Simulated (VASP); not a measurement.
# The low-index faces of Os, part 4 of 5

Which face of Os is cheapest, and which holds its electrons hardest?

VASP 6.6.1; PBEsol; plane waves and PAW (Os).

So far. Step 4 (Surface relaxation, 8 atoms, face Os(0001)): The run ended after 9 ionic steps, 0.094 eV below its first step, once the forces on the free atoms met EDIFFG = -0.03. Step 5 (Vacuum level and density of states, 8 atoms, face …): The vacuum level lies 5.42 eV above the Fermi level at the upper face; both faces agree, as the slab has next to no dipole.

## 6. Relaxing the slab, 12 atoms, face Os(10-10)

System of this step: Os(10-10). The cell holds 12 atoms: 12 Os. Cell: a = 2.729 Å, b = 4.311 Å, c = 27.605 Å, α = 90.0°, β = 90.0°, γ = 90.0°. It derives from Os. 12 layers of hcp Os, cut at this functional's lattice. Vacuum lies along c.

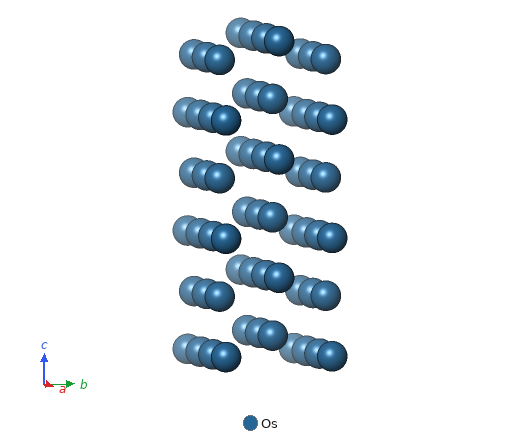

The cell of this step (osmium blue). 3×1×1 cells are drawn. Some periodic images of atoms are drawn too.

INCAR reads:

```
SYSTEM = Os
PREC = Normal
ENCUT = 320
EDIFF = 1E-05
NELM = 120
ISMEAR = 1
SIGMA = 0.15
LREAL = .FALSE.
ALGO = Fast
GGA = PS
NBANDS = 60
LASPH = .TRUE.
LORBIT = 11
LWAVE = .FALSE.
LCHARG = .FALSE.
KPAR = 4
IBRION = 2
NSW = 40
ISIF = 2
EDIFFG = -0.03
POTIM = 0.4
MAXMIX = 40
```

POSCAR reads:

```
Os
1.0
    2.7290302526      0.0000000000      0.0000000000
    0.0000000000      4.3111701926      0.0000000000
    0.0000000000      0.0000000000     27.6048508077
Os
12
Direct
    0.0000000000      0.0000000000      0.2716913800
    0.5000000000      0.0000000000      0.3573071100
    0.5000000000      0.5000000000      0.3002299600
    0.0000000000      0.0000000000      0.4429228400
    0.0000000000      0.5000000000      0.3858456900
    0.5000000000      0.0000000000      0.5285385800
    0.5000000000      0.5000000000      0.4714614200
    0.0000000000      0.0000000000      0.6141543100
    0.0000000000      0.5000000000      0.5570771600
    0.5000000000      0.0000000000      0.6997700400
    0.5000000000      0.5000000000      0.6426928900
    0.0000000000      0.5000000000      0.7283086200
```

KPOINTS reads:

```
Automatic mesh
0
Gamma
11 7 1
0 0 0
```

Potentials, in the order of the species: Os (PBE family, release 64).

The run is started by

```
> mpirun -np 4 vasp_std
```

The program printed:

```text
[banner, memory and clock lines left out]
running    4 mpi-ranks, on    1 nodes
 distrk:  each k-point on    1 cores,    4 groups
 distr:  one band on    1 cores,    1 groups

 POSCAR found type information on POSCAR Os
 POSCAR found :  1 types and      12 ions
 [... a notice as in an earlier step ...]

 LDA part: xc-table for (Slater+PW92), standard interpolation
 POSCAR, INCAR and KPOINTS ok, starting setup
 FFT: planning ... GRIDC
 FFT: planning ... GRID_SOFT
 FFT: planning ... GRID
 WAVECAR not read
 entering main loop
       N       E                     dE             d eps       ncg     rms          rms(c)
DAV:   1     0.512639641792E+03    0.51264E+03   -0.32844E+04  2896   0.965E+02
DAV:   2    -0.884868798772E+02   -0.60113E+03   -0.55821E+03  3376   0.376E+02
DAV:   3    -0.146649874563E+03   -0.58163E+02   -0.55088E+02  3808   0.937E+01
DAV:   4    -0.150199092412E+03   -0.35492E+01   -0.34495E+01  4204   0.215E+01
DAV:   5    -0.150346237041E+03   -0.14714E+00   -0.14450E+00  4384   0.364E+00    0.593E+01
RMM:   6    -0.146123715095E+03    0.42225E+01   -0.13308E+01  3018   0.138E+01    0.250E+01
RMM:   7    -0.258211274618E+03   -0.11209E+03   -0.20933E+02  4777   0.389E+01    0.615E+01
RMM:   8    -0.152580710041E+03    0.10563E+03   -0.36411E+01  3596   0.208E+01    0.218E+01
RMM:   9    -0.141658157736E+03    0.10923E+02   -0.28051E+01  3674   0.119E+01    0.645E+00
RMM:  10    -0.140934857311E+03    0.72330E+00   -0.45366E+00  3343   0.703E+00    0.362E+00
RMM:  11    -0.141001063398E+03   -0.66206E-01   -0.12463E+00  3917   0.309E+00    0.246E+00
RMM:  12    -0.141015045784E+03   -0.13982E-01   -0.15368E-01  3801   0.101E+00    0.230E+00
RMM:  13    -0.141087644794E+03   -0.72599E-01   -0.12474E-01  3292   0.991E-01    0.209E+00
RMM:  14    -0.141045400539E+03    0.42244E-01   -0.36650E-02  3298   0.685E-01    0.152E+00
RMM:  15    -0.141030832298E+03    0.14568E-01   -0.19064E-02  3397   0.385E-01    0.139E+00
RMM:  16    -0.141001240767E+03    0.29592E-01   -0.14563E-02  3617   0.297E-01    0.954E-01
RMM:  17    -0.140985425163E+03    0.15816E-01   -0.23673E-02  3736   0.323E-01    0.385E-01
RMM:  18    -0.140985870418E+03   -0.44526E-03   -0.27769E-03  3559   0.168E-01    0.353E-01
RMM:  19    -0.140983852409E+03    0.20180E-02   -0.38563E-03  3781   0.129E-01    0.132E-01
RMM:  20    -0.140983706112E+03    0.14630E-03   -0.18356E-03  3901   0.865E-02    0.377E-02
RMM:  21    -0.140983724263E+03   -0.18151E-04   -0.20191E-04  3321   0.391E-02    0.186E-02
RMM:  22    -0.140983736076E+03   -0.11812E-04   -0.49924E-05  2187   0.190E-02    0.169E-02
RMM:  23    -0.140983746743E+03   -0.10668E-04   -0.12559E-05  1714   0.135E-02    0.134E-02
RMM:  24    -0.140983751961E+03   -0.52181E-05   -0.66500E-06  1673   0.979E-03
   1 F= -.14098375E+03 E0= -.14098042E+03  d E =-.140984E+03
 curvature:   0.00 expect dE= 0.000E+00 dE for cont linesearch  0.000E+00
 trial: gam= 0.00000 g(F)=  0.259E+00 g(S)=  0.000E+00 ort = 0.000E+00 (trialstep = 0.100E+01)
 search vector abs. value=  0.259E+00
 bond charge predicted
       N       E                     dE             d eps       ncg     rms          rms(c)
DAV:   1    -0.141147528327E+03   -0.16378E+00   -0.47557E+01  2880   0.227E+01    0.133E+00
RMM:   2    -0.141210452416E+03   -0.62924E-01   -0.30347E-01  2969   0.301E+00    0.184E+00
RMM:   3    -0.141214677329E+03   -0.42249E-02   -0.11516E-01  3458   0.905E-01    0.150E+00
RMM:   4    -0.141162525961E+03    0.52151E-01   -0.45346E-02  3114   0.708E-01    0.744E-01
RMM:   5    -0.141165504562E+03   -0.29786E-02   -0.11232E-02  3435   0.377E-01    0.503E-01
RMM:   6    -0.141164535357E+03    0.96920E-03   -0.49902E-03  3588   0.176E-01    0.307E-01
RMM:   7    -0.141163162286E+03    0.13731E-02   -0.38604E-03  3556   0.136E-01    0.137E-01
RMM:   8    -0.141163227539E+03   -0.65253E-04   -0.13281E-03  3908   0.752E-02    0.755E-02
RMM:   9    -0.141163266854E+03   -0.39315E-04   -0.12924E-04  2720   0.282E-02    0.422E-02
RMM:  10    -0.141163302860E+03   -0.36006E-04   -0.28015E-05  1899   0.168E-02    0.222E-02
RMM:  11    -0.141163339979E+03   -0.37118E-04   -0.13874E-05  1745   0.134E-02    0.210E-02
RMM:  12    -0.141163360791E+03   -0.20813E-04   -0.63306E-06  1700   0.957E-03    0.144E-02
RMM:  13    -0.141163377863E+03   -0.17072E-04   -0.51024E-06  1665   0.747E-03    0.744E-03
RMM:  14    -0.141163410580E+03   -0.32717E-04   -0.64179E-06  1672   0.689E-03    0.104E-02
RMM:  15    -0.141163428462E+03   -0.17882E-04   -0.26388E-06  1614   0.614E-03    0.598E-03
RMM:  16    -0.141163433159E+03   -0.46963E-05   -0.11867E-06  1059   0.382E-03
   2 F= -.14116343E+03 E0= -.14115990E+03  d E =-.179681E+00
[... from here on, the cycles between the ionic steps are left out ...]
   3 F= -.14118783E+03 E0= -.14118350E+03  d E =-.204078E+00
   4 F= -.14118792E+03 E0= -.14118357E+03  d E =-.204170E+00
   5 F= -.14119284E+03 E0= -.14118831E+03  d E =-.492198E-02
   6 F= -.14119341E+03 E0= -.14118879E+03  d E =-.548974E-02
   7 F= -.14119509E+03 E0= -.14119048E+03  d E =-.168129E-02
   8 F= -.14119791E+03 E0= -.14119337E+03  d E =-.450133E-02
   9 F= -.14119809E+03 E0= -.14119357E+03  d E =-.467612E-02
  10 F= -.14119825E+03 E0= -.14119369E+03  d E =-.166252E-03
 trial-energy change:   -0.000166  1 .order   -0.000116   -0.000926    0.000694
 step:   1.3155(harm=  1.2209)  dis= 0.00289  next Energy=  -141.198384 (dE=-0.297E-03)
 bond charge predicted
       N       E                     dE             d eps       ncg     rms          rms(c)
DAV:   1    -0.141198387951E+03   -0.12710E-03   -0.81844E-02  2944   0.980E-01    0.565E-02
RMM:   2    -0.141198385453E+03    0.24981E-05   -0.40441E-04  2928   0.139E-01    0.954E-03
RMM:   3    -0.141198397884E+03   -0.12432E-04   -0.10755E-04  2941   0.362E-02    0.128E-02
RMM:   4    -0.141198399382E+03   -0.14980E-05   -0.17792E-05  1738   0.162E-02
  11 F= -.14119840E+03 E0= -.14119384E+03  d E =-.311785E-03
 curvature:  -0.94 expect dE=-0.625E-05 dE for cont linesearch -0.795E-06
 trial: gam=-0.02071 g(F)=  0.664E-05 g(S)=  0.000E+00 ort = 0.239E-04 (trialstep = 0.197E+01)
 search vector abs. value=  0.594E-05
 reached required accuracy - stopping structural energy minimisation
```

Wall time 2.7 min (4 MPI ranks of Intel Xeon 6975P-C (Granite Rapids), shared host); peak memory 1.1 GiB; 9.1 min of CPU time.

Parts of OUTCAR (step 6):

```text
   k-points           NKPTS =     24   k-points in BZ     NKDIM =     24   number of bands    NBANDS=     60

   ENCUT  =  320.0 eV  23.52 Ry    4.85 a.u.   3.98  6.29 40.26*2*pi/ulx,y,z

   NELECT =      96.0000    total number of electrons

 E-fermi :   2.3424

 k-point     1 :       0.0000    0.0000    0.0000
  band No.  band energies     occupation
    ...
     48       1.3041      2.00000
     49       1.3184      2.00000
     50       1.5044      2.00000
     51       1.5129      2.00000
     52       2.3373      1.05819
     53       2.3968      0.42875
     54       2.4251      0.20592
     55       2.7953     -0.00017
     56       3.3722     -0.00000
     57       3.5694     -0.00000
    ...

  Total       -8.5747771     -5.7497140     -1.1996703      0.0000000      0.0000000      0.0000000
  in kB      -42.3004026    -28.3640279     -5.9181173      0.0000000      0.0000000      0.0000000
  external PRESSURE =     -25.5275159 kB  Pullay stress =       0.0000000 kB

 POSITION                                       TOTAL-FORCE (eV/Angst)
 -----------------------------------------------------------------------------------
      0.00000      0.00000      7.62107         0.000000      0.000000     -0.001607
      1.36452      0.00000      9.85369         0.000000      0.000000     -0.004458
      1.36452      2.15559      8.27716         0.000000      0.000000      0.007400
      0.00000      0.00000     12.23458         0.000000      0.000000     -0.000038
      0.00000      2.15559     10.63968         0.000000      0.000000      0.002056
      1.36452      0.00000     14.58324         0.000000      0.000000     -0.002147
      1.36452      2.15559     13.02161         0.000000      0.000000      0.002147
      0.00000      0.00000     16.96517         0.000000      0.000000     -0.002056
      0.00000      2.15559     15.37027         0.000000      0.000000      0.000038
      1.36452      0.00000     19.32769         0.000000      0.000000     -0.007400
      1.36452      2.15559     17.75116         0.000000      0.000000      0.004458
      0.00000      2.15559     19.98378         0.000000      0.000000      0.001607
 -----------------------------------------------------------------------------------
    total drift:                                0.000000      0.000000      0.000000

  FREE ENERGIE OF THE ION-ELECTRON SYSTEM (eV)
  ---------------------------------------------------
  free  energy   TOTEN  =      -141.1983993824 eV

  energy  without entropy=     -141.1847358911  energy(sigma->0) =     -141.19384489

[... 1 part as in an earlier step ...]

[... 15 further parts left out ...]
```

CONTCAR:

```
Os
   1.00000000000000
     2.7290302525999999    0.0000000000000000    0.0000000000000000
     0.0000000000000000    4.3111701925999997    0.0000000000000000
     0.0000000000000000    0.0000000000000000   27.6048508077000001
  Os
    12
Direct
     0.0000000000000000    0.0000000000000000    0.2760771123332716
     0.5000000000000000    0.0000000000000000    0.3569551777046540
     0.5000000000000000    0.5000000000000000    0.2998445346982526
     0.0000000000000000    0.0000000000000000    0.4432040640616765
     0.0000000000000000    0.5000000000000000    0.3854280561300575
     0.5000000000000000    0.0000000000000000    0.5282855214782539
     0.5000000000000000    0.5000000000000000    0.4717144785217460
     0.0000000000000000    0.0000000000000000    0.6145719438699425
     0.0000000000000000    0.5000000000000000    0.5567959359383238
     0.5000000000000000    0.0000000000000000    0.7001554653017472
     0.5000000000000000    0.5000000000000000    0.6430448222953459
     0.0000000000000000    0.5000000000000000    0.7239228876667281
```

The run keeps the 8 symmetry operations of its start, so it cannot find a distortion of lower symmetry.

The steps of the relaxation:

| step | energy less that of the first step (eV) | largest force (eV/Å) |
| --- | --- | --- |
| 1 | 0.0000 | 1.5669 |
| 2 | -0.1797 | 0.6333 |
| 3 | -0.2041 | 0.1870 |
| 4 | -0.2042 | 0.2093 |
| 5 | -0.2091 | 0.0791 |
| 6 | -0.2097 | 0.1016 |
| 7 | -0.2113 | 0.0742 |
| 8 | -0.2142 | 0.0383 |
| 9 | -0.2143 | 0.0444 |
| 10 | -0.2145 | 0.0323 |
| 11 | -0.2146 | 0.0074 |

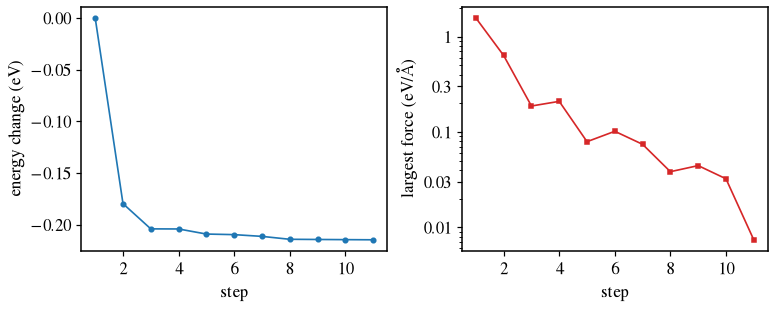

Energy and largest force along the relaxation.

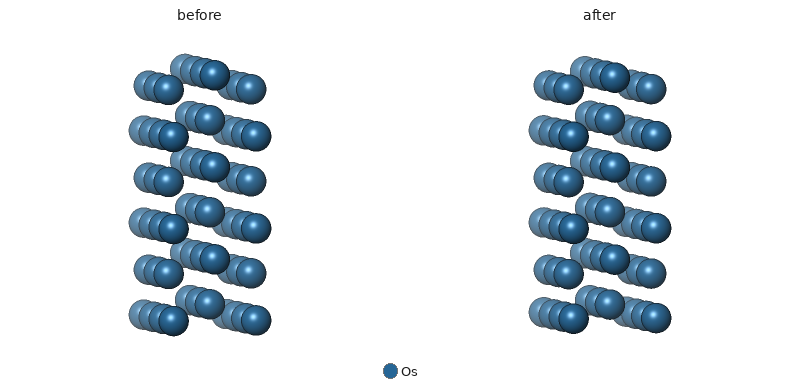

The structure before and after the relaxation, drawn at the same scale.

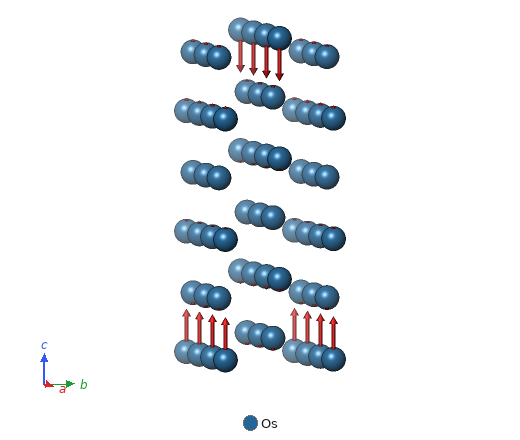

Displacements in the relaxation, exaggerated; the longest in the cell stands for 0.12 Å. 3×1×1 cells are drawn. Some periodic images of atoms are drawn too.

The atoms that moved most (Å):

| atom | dx | dy | dz | length |
| --- | --- | --- | --- | --- |
| Os1 | 0.000 | 0.000 | 0.121 | 0.121 |
| Os12 | 0.000 | 0.000 | -0.121 | 0.121 |
| Os8 | 0.000 | 0.000 | 0.012 | 0.012 |
| Os5 | 0.000 | 0.000 | -0.012 | 0.012 |
| Os3 | 0.000 | 0.000 | -0.011 | 0.011 |
| Os10 | 0.000 | 0.000 | 0.011 | 0.011 |
| Os2 | 0.000 | 0.000 | -0.010 | 0.010 |
| Os11 | 0.000 | 0.000 | 0.010 | 0.010 |

The relaxed structure:

```xyz
12
Lattice="2.7290 0.0000 0.0000 0.0000 4.3112 0.0000 0.0000 0.0000 27.6049" Properties=species:S:1:pos:R:3
Os    0.0000    0.0000    7.6211
Os    1.3645    0.0000    9.8537
Os    1.3645    2.1556    8.2772
Os    0.0000    0.0000   12.2346
Os    0.0000    2.1556   10.6397
Os    1.3645    0.0000   14.5832
Os    1.3645    2.1556   13.0216
Os    0.0000    0.0000   16.9652
Os    0.0000    2.1556   15.3703
Os    1.3645    0.0000   19.3277
Os    1.3645    2.1556   17.7512
Os    0.0000    2.1556   19.9838
```

Numbers from this step:

* electronic cycles: 88
* electrons: 96
* free energy (TOTEN): -141.1984 eV
* energy at zero smearing: -141.1938 eV
* Fermi energy: 2.342 eV

The run ended after 11 ionic steps, 0.215 eV below its first step, once the forces on the free atoms met EDIFFG = -0.03.

(Continued in part 5 of 5.)

[Lines on the potential files, build, host, timing and source positions are cut from VASP's logs without a mark.]

[Logs are printed without paths, hosts, clocks, repeated set-up lines and the standing remarks that a program may print on its own settings, such as how far it seeks lower states.]

[Hosts, paths, dates, database ids (printed as entryN), source tags and the programs' standing remarks are cut or masked in the printed files.]

[Runs that stopped without an error message from VASP are left out.]

[In band tables of VASP the shares of atoms and orbitals are scaled to a sum of 1 inside the atoms' spheres.]
